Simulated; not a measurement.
# Calculations on SiNH6

## 1. Relaxation

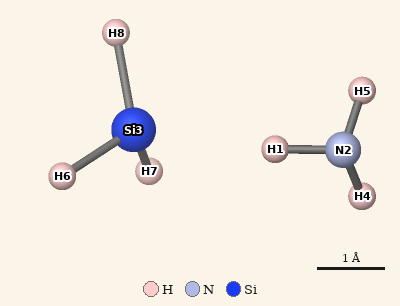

This is the input geometry for a relaxation of SiNH$_{6}$ (multiplicity 2). A ball-and-stick model, seen at a tilt.

The run was meant to prepare an end point of a later path (reaction) calculation, from a guessed geometry; whether the relaxed structure still is that end point isn't judged here.

Computed with UKS r2SCAN/def2-SVP.

The input:
```yaml
crystal:
  periodic: [false, false, false]
  atoms:
    - { symbol: H, position_ang: [-1.025713, -0.413267, -0.671408] }
    - { symbol: "N", position_ang: [-1.060941, -0.736553, -1.643187] }
    - { symbol: Si, position_ang: [0.606298, 0.538528, 1.290756] }
    - { symbol: H, position_ang: [-0.656311, 0.029877, -2.186103] }
    - { symbol: H, position_ang: [-0.365197, -1.48456, -1.693063] }
    - { symbol: H, position_ang: [-0.363647, 1.240726, 2.181031] }
    - { symbol: H, position_ang: [1.645132, 1.470316, 0.759948] }
    - { symbol: H, position_ang: [1.220279, -0.645066, 1.962025] }
magnetization:
  spin_polarized: true
  initial_magnetization: 1
basis:
  gaussian: { orbitals: def2-SVP }
hamiltonian:
  xc: r2scan
relax:
  f_tol: 0.03
  max_steps: 50
output:
  orbitals: {}
```

Run as
```bash
dft run input.yaml --threads 2 --pin off --max-ram 3072MiB --backend cpu --events-out ev --progress --plain --runs-dir out
```

Where does the relaxation end?

Answer. After 11 accepted moves (14 points after the start) the energy has fallen by 2.13 kcal/mol. The largest force component goes from 0.11 to 0.017 eV/Å. The line search rejected the trial steps at points 5, 11, 13 of the run, counted from 0. The forces were under the threshold at step 12 (counted from 0), but the run went on from there. The largest move after the best rigid fit is that of H6, 0.73 Å. By element the largest moves are H 0.73 Å, N 0.33 Å, Si 0.31 Å. Some distances before and after: H1–N2 1.025 → 1.021 Å. The run took 25 s on 2 threads of AMD EPYC 7R43 64-Core Processor (Zen 3), with other jobs on the host, peak memory 0.17 GiB.

History of the run:

```csv
step,"E − E(0), kcal/mol","largest force component, eV/Å",note
0,0.00,0.1066,
1,-0.22,0.7146,
2,-0.43,0.7826,
3,-0.81,0.3013,
4,-0.99,0.1716,
5,-0.82,0.4628,rejected
6,-1.17,0.0652,
7,-1.28,0.1917,
8,-1.40,0.3337,
9,-1.66,0.3064,
10,-2.04,0.1026,
11,-0.89,0.5479,rejected
12,-2.12,0.0211,
13,-2.11,0.0562,rejected
14,-2.13,0.0166,
```

The structure at the end:

```xyz
8

H    -1.4662   -0.6276   -0.9204
N    -0.7303   -0.7420   -1.6181
Si    0.3078    0.6111    1.2400
H    -0.3427    0.1864   -1.7843
H     0.0064   -1.2940   -1.1790
H     0.2559    1.3369    2.5458
H     1.1991    1.3248    0.2768
H     0.7699   -0.7957    1.4393
```

After the run, drawn alike:

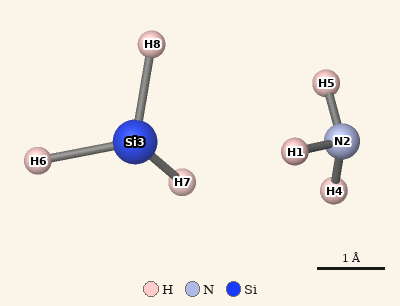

Limits of the set-up: the start holds two separate molecules, 2.7 Å apart at their closest, whose relative position is a soft coordinate and is computed without a dispersion correction.

## 2. Relaxation

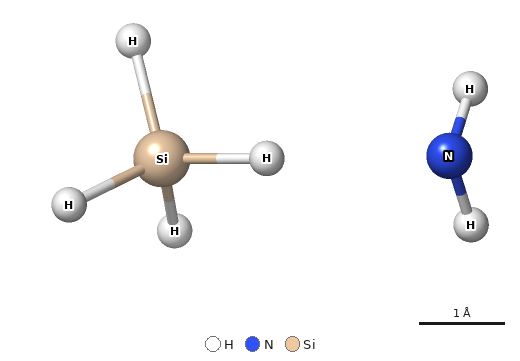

SiNH₆ (multiplicity 2), before the relaxation. Style: ball-and-stick. Shown at a tilt.

The run was meant to prepare an end point of a later path (reaction) calculation, from a guessed geometry; whether the relaxed structure still is that end point isn't judged here.

Computed with an electronic-structure code, UKS r2SCAN/def2-SVP.

Input
```yaml
crystal:
  periodic: [false, false, false]
  atoms:
    - { symbol: H, position_ang: [-0.297714, -0.008948, 0.112741] }
    - { symbol: "N", position_ang: [-1.223547, -0.837839, -1.847683] }
    - { symbol: Si, position_ang: [0.49194, 0.491791, 1.220462] }
    - { symbol: H, position_ang: [-0.784967, -0.068787, -2.391103] }
    - { symbol: H, position_ang: [-0.488001, -1.56948, -1.899608] }
    - { symbol: H, position_ang: [-0.389539, 1.22377, 2.17411] }
    - { symbol: H, position_ang: [1.543939, 1.418709, 0.706704] }
    - { symbol: H, position_ang: [1.147789, -0.649216, 1.924377] }
magnetization:
  spin_polarized: true
  initial_magnetization: 1
basis:
  gaussian: { orbitals: def2-SVP }
hamiltonian:
  xc: r2scan
relax:
  f_tol: 0.03
  max_steps: 50
```

Command:
```bash
dft run input.yaml --threads 2 --pin off --max-ram 3072MiB --backend cpu --events-out ev --progress --plain --runs-dir out
```

Question: Where does the relaxation end?

Answer: The atom that moves furthest after the best rigid fit is H1 (1.06 Å). By element the largest moves are H 1.06 Å, N 0.41 Å, Si 0.28 Å. Some distances before and after: H1–Si3 1.450 → 1.491 Å. The energy falls by 1.01 kcal/mol in 21 accepted moves (24 points after the start). The largest force component goes from 0.67 to 0.022 eV/Å. The line search rejected the trial steps at points 2, 5, 11 of the run, counted from 0. The forces were under the threshold at step 4 (counted from 0), but the run went on from there.

The structure at the end:

```xyz
8

H    -1.1570    0.3795    0.5949
N    -0.8262   -0.8553   -1.9525
Si    0.2481    0.4849    1.0822
H    -0.1806   -0.0524   -2.0568
H    -0.2579   -1.5034   -1.3785
H     0.2821    1.1205    2.4299
H     1.0435    1.3058    0.1220
H     0.8480   -0.8796    1.1588
```

After the run, drawn alike:

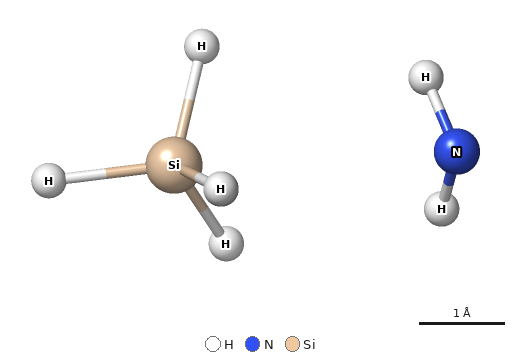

Limits of the set-up: the start holds two separate molecules, 2.3 Å apart at their closest, whose relative position is a soft coordinate and is computed without a dispersion correction.

## 3. Path

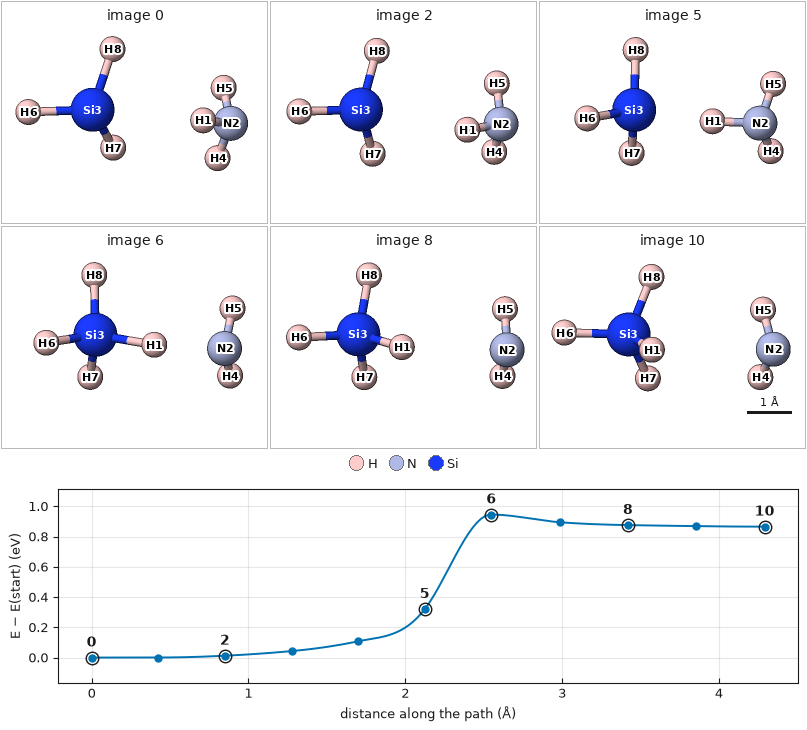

A nudged-elastic-band calculation for SiNH$_{6}$ (multiplicity 2), made up at the start of NH3 and SiH$_{3}$. Images are numbered from 0 (start) to 10 (end). A ball-and-stick model, seen at a tilt.

Method: UKS r2SCAN/def2-SVP. Run with 9 movable images; climbing image; force threshold 0.05 eV/Å; iteration limit 60; starting path through a guess of the saddle point.

**Read off the barrier and say what moves.**

A hydrogen atom shifts from one atom to another. Breaking: H1–N2 (1.02 → 1.63 at the top → 2.85 Å). Forming: H1–Si3 (3.06 → 1.56 at the top → 1.49 Å). Forward barrier 0.95 eV, backward barrier 0.08 eV, with image 6 at the top; the reaction energy is +0.87 eV. The band is converged. At the top, the vibrational analysis gives one imaginary mode (365i cm⁻¹), as a transition state must have.

Limits of the set-up: the start holds two separate molecules, 2.8 Å apart at their closest, whose relative position is a soft coordinate and is computed without a dispersion correction.

Cost: 3.2 min on 2 threads of AMD EPYC 7R43 64-Core Processor (Zen 3) (shared host), peak memory 0.17 GiB.
